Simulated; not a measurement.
```yaml
atoms:
  - { symbol: In, position_ang: [-0.0229, -0.0393, -0.0023] }
  - { symbol: C, position_ang: [2.0959, -0.4112, 0.2633] }
  - { symbol: C, position_ang: [2.4268, -1.8129, 0.7549] }
  - { symbol: H, position_ang: [2.4868, 0.3673, 0.9391] }
  - { symbol: H, position_ang: [2.5492, -0.2150, -0.7242] }
  - { symbol: H, position_ang: [3.5174, -1.9752, 0.7951] }
  - { symbol: H, position_ang: [2.0333, -1.9982, 1.7668] }
  - { symbol: H, position_ang: [1.9977, -2.5887, 0.1024] }
  - { symbol: C, position_ang: [-1.4201, 1.6150, -0.0972] }
  - { symbol: C, position_ang: [-2.7159, 1.2961, -0.8289] }
  - { symbol: H, position_ang: [-0.8912, 2.4715, -0.5470] }
  - { symbol: H, position_ang: [-1.6111, 1.8911, 0.9546] }
  - { symbol: H, position_ang: [-3.4227, 2.1418, -0.7771] }
  - { symbol: H, position_ang: [-2.5445, 1.0808, -1.8954] }
  - { symbol: H, position_ang: [-3.2197, 0.4135, -0.4057] }
  - { symbol: Br, position_ang: [-1.2590, -2.2365, -0.2985] }
```

Geometry: PBE0-D4/def2-SVP; core potentials replace the inner electrons of In.

These are results of RKS PBE0-D4/def2-TZVP, not measurements.

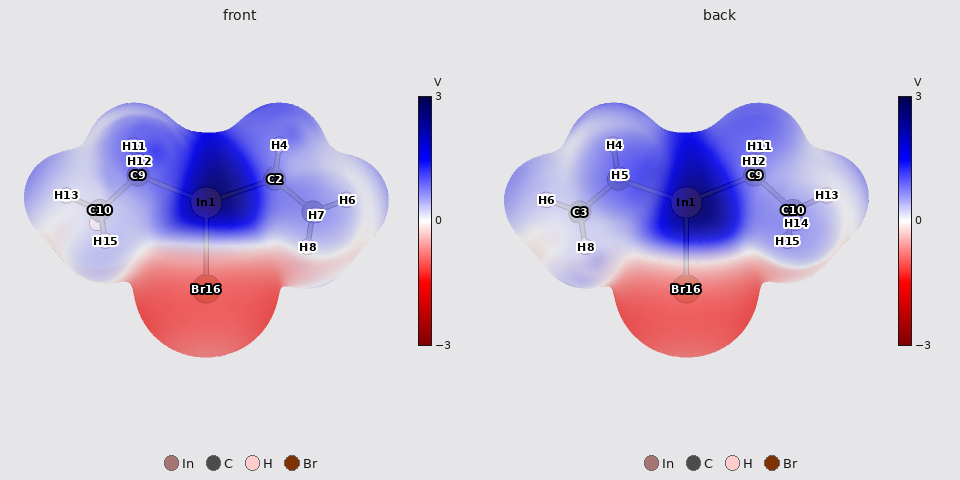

C4H10BrIn. The electrostatic potential painted on the density surface at 0.002 e/bohr³, seen from the front and from behind; red is negative and blue positive.

### Describe the electrostatic potential map.

The most negative region (about −1.0 V) lies over Br16, the most positive (about +2.7 V) over In1.

Cost: the PBE0-D4/def2-TZVP single point behind this (16 atoms in its input) took 1.7 s (wall time) on one NVIDIA H100 GPU, with 2 threads of AMD EPYC 7R13. Launch command: `dft run in.yaml --threads 2 --pin off --events-out ev --progress --plain --max-ram 22528MiB --backend cuda --devices 0, --max-vram 18GiB`. The host and GPU were shared with other jobs. The program was a development build.
